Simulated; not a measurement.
## Electronic structure of CH7ClGeSi in real space

Input

```
crystal:
  periodic: [false, false, false]
  atoms:
    - {symbol: C, position_ang: [-0.428961, -1.557799, 2.071462]}
    - {symbol: Cl, position_ang: [0.715991, 1.439241, 1.863124]}
    - {symbol: Ge, position_ang: [-2.251334, 0.634109, -0.038152]}
    - {symbol: Si, position_ang: [-0.193996, -0.152311, 0.863703]}
    - {symbol: H, position_ang: [0.535140, -1.872316, 2.489237]}
    - {symbol: H, position_ang: [-0.883013, -2.418378, 1.563105]}
    - {symbol: H, position_ang: [-1.083037, -1.259316, 2.898934]}
    - {symbol: H, position_ang: [0.740426, -0.549468, -0.228876]}
    - {symbol: H, position_ang: [-2.007057, 1.808524, -0.996351]}
    - {symbol: H, position_ang: [-3.177177, 1.095024, 1.098721]}
    - {symbol: H, position_ang: [-2.949999, -0.500160, -0.809908]}
basis:
  gaussian:
    orbitals: def2-TZVPD
hamiltonian:
  xc: pbe0
output: {forces: true, orbitals: {seedname: orbitals}}
```

Run with:

```sh
dft run input.yaml --threads 2 --pin off --max-ram 4350MiB --events-out events.jsonl --progress --plain --runs-dir runs
```

Geometry: PBE0-D3(BJ)/pcseg-1.

Computed with isolated molecule in a Gaussian basis; Kohn-Sham density functional theory, functional PBE0.

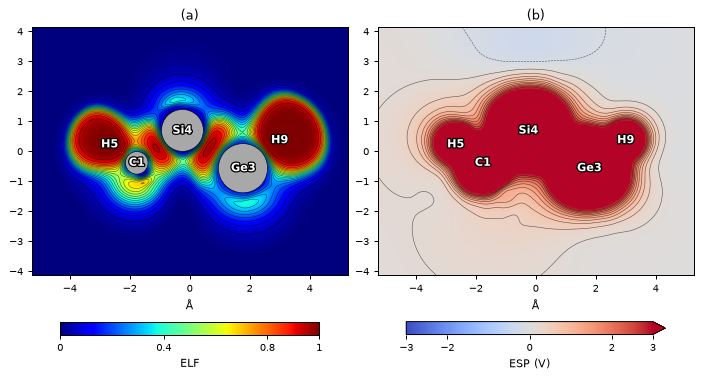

Figure 1. (a) electron localisation function; (b) electrostatic potential on the plane of atoms C1, Si4 and Ge3. Grey discs cover the atomic cores in the ELF map.

Question: What does the map show?

Answer:
- The section cuts through C, Ge, Si and H sites.
- C–Si (1.87 Å): the ELF peaks at about 0.95 between the atoms, as expected for a covalent bond.
- Si–Ge (2.38 Å): the ELF peaks at about 0.95 between the atoms: a shared electron pair.
- C–H (1.10 Å): the ELF climbs to about 1 towards the hydrogen, as it does in any bond to H (an ordinary covalent bond to hydrogen).
- Ge–H (1.54 Å): the ELF climbs to about 1 towards the hydrogen.
- In this plane, outside the dense part of the molecule, the potential is most negative (−0.3 V) near Cl2, which lies off the plane.

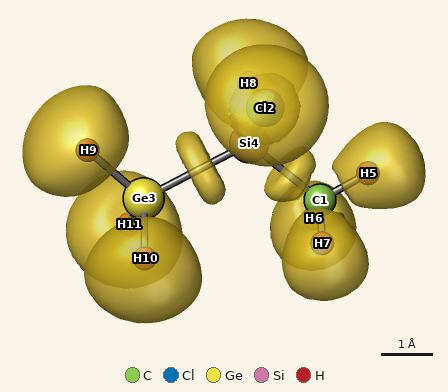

Figure 2. Isosurface of the ELF at 0.8 (yellow), seen at an oblique angle. Core shells and regions of very low density are left out.

Question: What do the ELF domains correspond to?

Answer: At this value the surface marks out one region between bonded C–Si atoms (shared pairs), one region between bonded Ge–Si atoms (shared pairs), seven regions around hydrogen nuclei and one region on Cl in which the atom's valence shell and bonds are merged. Profiles from the grid: Si–Cl (2.09 Å): the ELF peaks at about 0.85 between the atoms, as expected for a shared but strongly polarised pair.

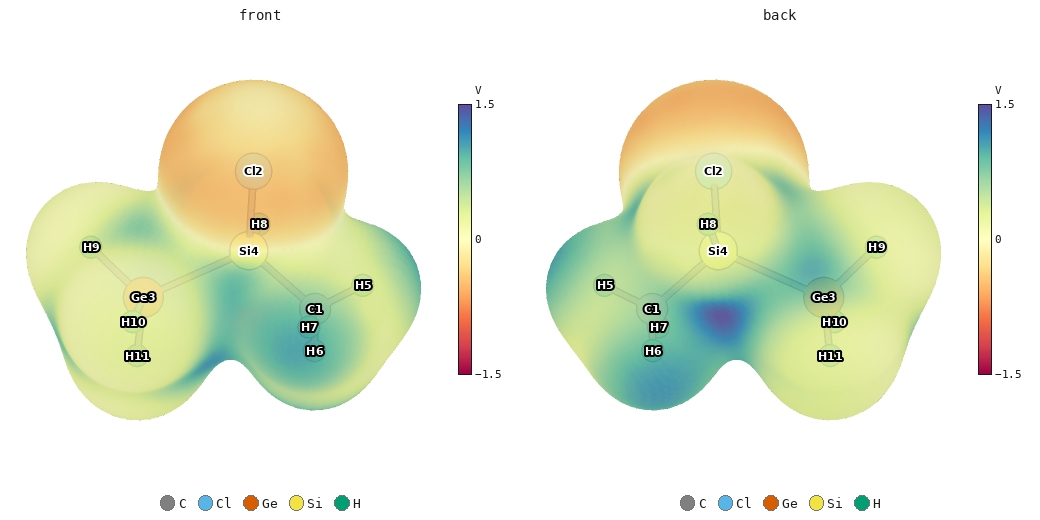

Figure 3. The molecular electrostatic potential painted on the density surface at 0.002 e/bohr³, seen from the front and from behind; the colour scale runs from red (negative) to blue (positive).

Question: Describe the electrostatic potential map.

Answer: The most negative region (about −0.6 V) lies over Cl2, the most positive (about +1.4 V) over Si4.

Question: How polar is the molecule by this calculation?

Answer: Its dipole moment is 1.87 D.

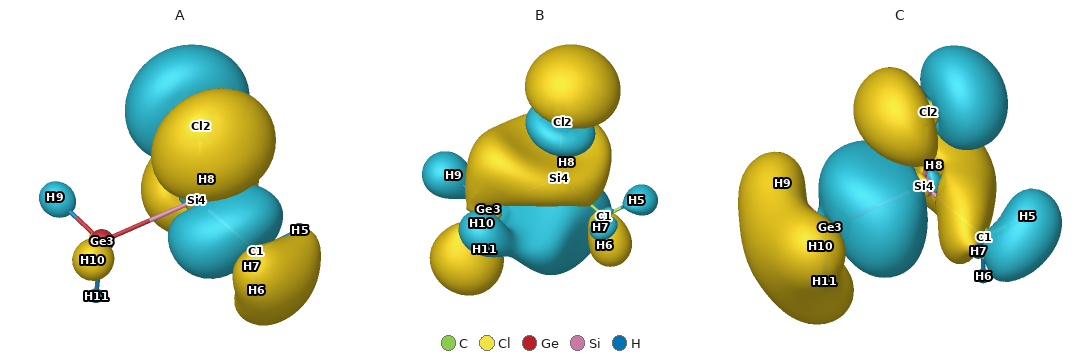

Figure 4. Three frontier orbitals at ±0.05 Å⁻³ᐟ² (yellow and cyan are the two phases), in no order.

Question: Which picture is the HOMO−1, the HOMO and the LUMO?

Answer: A is the HOMO−1 (−8.77 eV). It lies mainly on Cl2 (about 55 %), Si4 (about 15 %), C1 (about 15 %) and H8 (about 10 %). C is the HOMO (−7.92 eV). It lies mainly on Ge3 (about 30 %), Si4 (about 25 %) and Cl2 (about 25 %). B is the LUMO (−0.26 eV). Its weight (Hirshfeld) is mainly on Si4 (about 35 %), Cl2 (about 20 %), Ge3 (about 20 %) and H11 (about 5 %).

Question: What is the HOMO–LUMO gap?

Answer: 7.66 eV between the orbital energies.

Run time: the run behind this (11 atoms in its input) took 12 s of wall time on 2 threads of Intel Xeon Platinum 8259CL (Skylake/Cascade Lake). The host was shared with other jobs. The program was a development build.
